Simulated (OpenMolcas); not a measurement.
Ce³⁺ complex: multiconfigurational calculation

Ce³⁺ with 8 ligands (F; cube, 2.582 Å), embedded in CaF2 by model potentials and point charges, whose field is part of the energies. Computed at this level: state-averaged CASSCF, active space 1 electron in the shell 4f, basis ANO-RCC-VDZP on the metal and ANO-RCC-VDZP on the ligands, DKH2 scalar Hamiltonian, spin-orbit coupling by RASSI with atomic mean-field integrals (OpenMolcas).

**Input file**
```
&GATEWAY
Basis set
Ce.ANO-RCC-VDZP.
Ce1 0.0 0.0 0.0 Angstrom
End of basis
Basis set
F.ANO-RCC-VDZP.
L1 1.490718 1.490718 1.490718 Angstrom
L2 1.490718 1.490718 -1.490718 Angstrom
L3 1.490718 -1.490718 1.490718 Angstrom
L4 1.490718 -1.490718 -1.490718 Angstrom
End of basis
Basis set
Ca.EMB-AIMP.Pascual.0s.0s.ECP.CaF2.
PseudoCharge
* 21 symmetry-unique lattice sites within 7.6 angstrom
End of basis
Basis set
F.EMB-AIMP.Pascual.0s.0s.ECP.CaF2.
PseudoCharge
* 40 symmetry-unique lattice sites within 7.6 angstrom
End of basis
Symmetry
XYZ
AngMom=0.0 0.0 0.0
AMFI
RICD
XField
1348 Angstrom 0
* Evjen-weighted lattice charges
&SEWARD
&RASSCF
FileOrb=start.orb
Symmetry=2
Spin=2
nActEl=1 0 0
Inactive=35 32
Ras2=0 7
CIRoot=7 7 1
SDav=7
CIMx=300
Iter=150 100
PrWF=0.3
OrbListing=Nothing
MaxOrb=0
LevShft=1.0
>>> COPY $Project.JobIph JOB001
&RASSI
NrOfJobIphs=1 7
1 2 3 4 5 6 7
IphNames
JOB001
EJob
SpinOrbit
DIPRint=1.0
SOCoupling=1000.0
Subsets=2
Property=9
'ANGMOM' 1 'ANGMOM' 2 'ANGMOM' 3 'MLTPL  1' 1 'MLTPL  1' 2 'MLTPL  1' 3
'AMFI' 1 'AMFI' 2 'AMFI' 3
SOProperty=3
'ANGMOM' 1 'ANGMOM' 2 'ANGMOM' 3
```

The file start.orb holds starting orbitals from an earlier step. A driver script formed the levels outside the program, from RASSI's spin-orbit matrix and the active-space energies, averaged over the components of each term or state.

Hardware: 1 thread of Arm Neoverse V1, 24 GiB of memory available, shared host.

Run as:
```bash
OMP_NUM_THREADS=1 MOLCAS_MEM=2457 MOLCAS_PROJECT=a pymolcas a.inp > a.log  # once for each step of the input, in one work folder
```

**Log (extracts)**
```
--- SEWARD ---
Basis set label: CE.ANO-RCC...7S6P4D2F1G.

      Electronic valence basis set:
      ------------------
      Associated Effective Charge  58.000000 au
      Associated Actual Charge     58.000000 au
      Nuclear Model: Point charge

      Shell  nPrim  nBasis  Cartesian Spherical Contaminant
         s      25       7        X
         p      22       6        X
         d      15       4                 X
         f      11       2                 X
         g       4       1                 X
                  Relativistic Douglas-Kroll-Hess integrals:
                    - DKH order of Hamiltonian: 2
                    - DKH order of Properties : 0
                  Atomic mean-field integrals
--- RASSCF ---
Wave function specifications:
      -----------------------------

      Number of closed shell electrons         134
      Number of electrons in active shells       1
      Max number of holes in RAS1 space          0
      Max nr of electrons in RAS3 space          0
      Number of inactive orbitals               67
      Number of active orbitals                  7
      Number of secondary orbitals             106
      Spin quantum number                      0.5
      State symmetry                             2
Orbital specifications:
      -----------------------

      Symmetry species                           1   2
                                                ag  au
      Frozen orbitals                            0   0
      Inactive orbitals                         35  32
      Active orbitals                            0   7
      RAS1 orbitals                              0   0
      RAS2 orbitals                              0   7
      RAS3 orbitals                              0   0
      Secondary orbitals                        57  49
      Deleted orbitals                           0   0
      Number of basis functions                 92  88
      Number of CSFs                             7
      Number of root(s) required                 7
      Iter CI   SX   CI       RASSCF       Energy    max ROT     max BLB   max BLB  Level Ln srch  Step   QN
          iter iter root      energy       change     param      element    value   shift minimum  type update
 Nr of preliminary CI iterations:   1
      Total energies have been shifted. Add                -9000.00 au
        1   1    9    0  -650.87591537    0.00E+00  -4.45E-02   14  53 2 -3.06E-01*  0.57   0.00    SX    NO
        2   1    9    0  -651.52876477   -6.53E-01*  1.57E-02   30  36 1 -4.62E-02*  0.69   0.00    SX    NO
        3   1    8    0  -651.59786229   -6.91E-02* -8.28E-03   30  36 1 -2.52E-02*  0.74   0.00    SX    NO
        4   1    8    0  -651.61815203   -2.03E-02* -4.64E-03   30  36 1 -1.44E-02*  0.75   0.00    SX    NO
        5   1    8    0  -651.62490844   -6.76E-03*  5.92E-03   29  36 1  8.74E-03*  0.76   2.40    LS   YES
        6   1    7    0  -651.62840995   -3.50E-03*  1.16E-03   10  47 2 -4.42E-03*  0.77   1.10    QN   YES
        7   1    7    0  -651.62866404   -2.54E-04* -8.04E-04   10  47 2 -1.70E-03*  0.77   1.70    LS   YES
        8   1    7    0  -651.62871622   -5.22E-05* -5.66E-04   20  38 1  1.26E-03*  0.77   1.01    QN   YES
        9   1    7    0  -651.62875729   -4.11E-05* -2.90E-04   20  38 1  7.36E-04*  0.77   1.51    LS   YES
       10   1    6    0  -651.62876264   -5.35E-06*  2.08E-04   10  47 2  6.57E-04*  0.77   1.00    QN   YES
       11   1    6    0  -651.62876757   -4.93E-06* -1.59E-04   12  49 2  3.34E-04*  0.77   1.76    LS   YES
       12   1    6    0  -651.62876871   -1.14E-06*  3.98E-05    9  52 2  2.44E-04*  0.77   1.00    QN   YES
       13   1    5    0  -651.62876906   -3.49E-07* -4.51E-05   20  38 1  5.34E-05   0.77   1.29    QN   YES
       14   1    5    0  -651.62876913   -6.50E-08* -1.43E-05    7  50 2 -2.12E-05   0.77   1.30    QN   YES
       15   1    4    0  -651.62876913   -9.02E-09   3.57E-06   11  52 1  1.08E-05   0.77   1.25    QN   YES
      Convergence after 15 iterations
       16   1    4    0  -651.62876914   -9.95E-10   3.57E-06   10  51 1  2.93E-06   0.77   1.25    QN   YES
      Natural orbitals and occupation numbers for root  1
      sym 2:   0.000000  -0.000000   0.000000   0.000000   1.000000  -0.000000   0.000000
      Natural orbitals and occupation numbers for root  2
      sym 2:   0.000000   0.000000  -0.000000   0.000000   0.000000   1.000000   0.000000
      Natural orbitals and occupation numbers for root  3
      sym 2:   1.000000   0.000000   0.000000   0.000000  -0.000000  -0.000000   0.000000
::    RASSCF root number  1 Total energy:  -9651.62967288
::    RASSCF root number  2 Total energy:  -9651.62967288
::    RASSCF root number  3 Total energy:  -9651.62967288
::    RASSCF root number  4 Total energy:  -9651.62955361
::    RASSCF root number  5 Total energy:  -9651.62955361
::    RASSCF root number  6 Total energy:  -9651.62955361
::    RASSCF root number  7 Total energy:  -9651.62370445
--- RASSI ---
SPIN-FREE ENERGIES:
  (Shifted by EMIN (a.u.) =      -9651.6296728849)

 SF State       Relative EMIN(au)   Rel lowest level(eV)    D:o, cm**(-1)

     1             0.0000000000        0.0000000000              0.0000
     2             0.0000000000        0.0000000000              0.0000
     3             0.0000000000        0.0000000000              0.0000
     4             0.0001192700        0.0032455026             26.1767
     5             0.0001192700        0.0032455026             26.1767
     6             0.0001192700        0.0032455026             26.1767
     7             0.0059684339        0.1624093596           1309.9198
     Dipole printing threshold changed to   1.00000000E+00
Eigenvalues of complex Hamiltonian:
   -----------------------------------
  (Shifted by EMIN (a.u.) =      -9651.6296728849)

 SO State       Relative EMIN(au)   Rel lowest level(eV)    D:o, cm**(-1)

     1            -0.0061218876        0.0000000004              0.0000
     2            -0.0061218876        0.0000000000              0.0000
     3            -0.0061218876        0.0000000000              0.0000
     4            -0.0061218876        0.0000000004              0.0000
     5            -0.0043813661        0.0473620052            382.0003
     6            -0.0043813661        0.0473620052            382.0003
     7             0.0047029632        0.2945591975           2375.7801
     8             0.0047029632        0.2945591975           2375.7801
     9             0.0047029632        0.2945591979           2375.7802
    10             0.0047029632        0.2945591979           2375.7802
    11             0.0047484858        0.2957979293           2385.7712
    12             0.0047484858        0.2957979293           2385.7712
    13             0.0087969731        0.4059628822           3274.3115
    14             0.0087969731        0.4059628822           3274.3115
Weights of the five most important spin-orbit-free states for each spin-orbit state.

 SO State  Total energy (au)           Spin-free states, spin, and weights
 -------------------------------------------------------------------------------------------------------
    1        -0.006122       6 0.5  0.3239    5 0.5  0.2899    1 0.5  0.1626    2 0.5  0.1419    3 0.5  0.0582
    2        -0.006122       4 0.5  0.4014    3 0.5  0.1836    5 0.5  0.1349    6 0.5  0.1010    2 0.5  0.1000
    3        -0.006122       4 0.5  0.4014    3 0.5  0.1836    5 0.5  0.1349    6 0.5  0.1010    2 0.5  0.1000
    4        -0.006122       6 0.5  0.3239    5 0.5  0.2899    1 0.5  0.1626    2 0.5  0.1419    3 0.5  0.0582
    5        -0.004381       3 0.5  0.2618    2 0.5  0.2618    1 0.5  0.2618    7 0.5  0.2146    5 0.5  0.0000
    6        -0.004381       3 0.5  0.2618    2 0.5  0.2618    1 0.5  0.2618    7 0.5  0.2146    5 0.5  0.0000
    7         0.004703       2 0.5  0.3832    5 0.5  0.1869    6 0.5  0.1629    1 0.5  0.1329    3 0.5  0.1212
    8         0.004703       2 0.5  0.3832    5 0.5  0.1823    6 0.5  0.1689    1 0.5  0.1395    3 0.5  0.1146
    9         0.004703       3 0.5  0.3040    1 0.5  0.2918    4 0.5  0.2289    6 0.5  0.0789    5 0.5  0.0549
   10         0.004703       3 0.5  0.3100    1 0.5  0.2856    4 0.5  0.2303    6 0.5  0.0729    5 0.5  0.0596
   11         0.004748       6 0.5  0.3333    5 0.5  0.3333    4 0.5  0.3333    1 0.5  0.0000    3 0.5  0.0000
   12         0.004748       6 0.5  0.3333    5 0.5  0.3333    4 0.5  0.3333    1 0.5  0.0000    3 0.5  0.0000
```

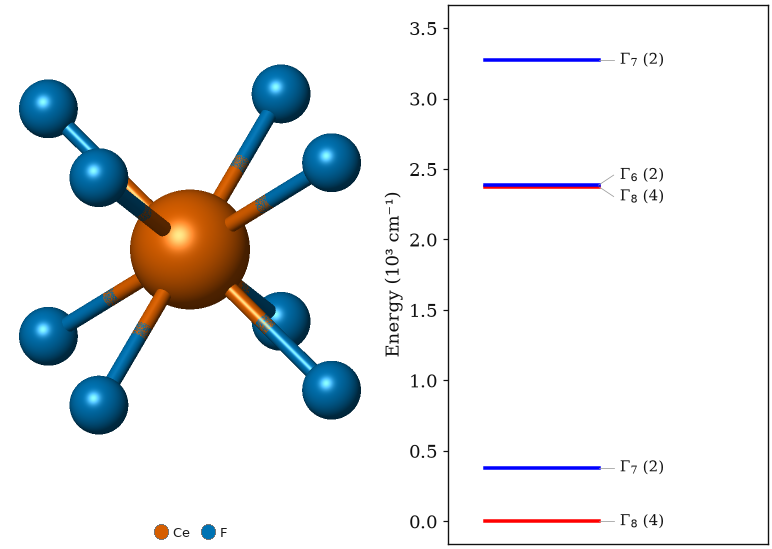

Fig. 1: Ce³⁺ (4f) as a dopant in CaF₂, a cluster with its 8 nearest F⁻ at 2.582 Å (cube) embedded in model potentials and point charges; the geometry was set, not optimised, and its levels. Labels give the representation in O, Td, D4 or D3 as the site allows (double group for half-integer spin) where it could be assigned and, in brackets, the degeneracy; spin-free states, where drawn, share the zero of the spin-orbit levels. The ground level is Γ₈, 4-fold degenerate, 100 % from states of spin multiplicity 2, effective J = 2.50, with |mJ| = 1/2 the largest share (50 %). The next level lies at 382 cm⁻¹ (Γ₇). The lowest J multiplet spreads over 382 cm⁻¹. The active orbitals hold 99 to 100 % metal character (Löwdin), and the Mulliken charge of the metal is +2.20.

**Key numbers**

```
                                 quantity                value
                                  outcome            converged
      energy of the lowest spin-free term  −9651.62967 hartree
    energy of the lowest spin-orbit level  −9651.63579 hartree
largest spread among components of a term             0.0 cm⁻¹
                                wall time                 23 s
                              peak memory              0.6 GiB
```

**Remarks**

Limits: the geometry is set by hand, with no relaxation.
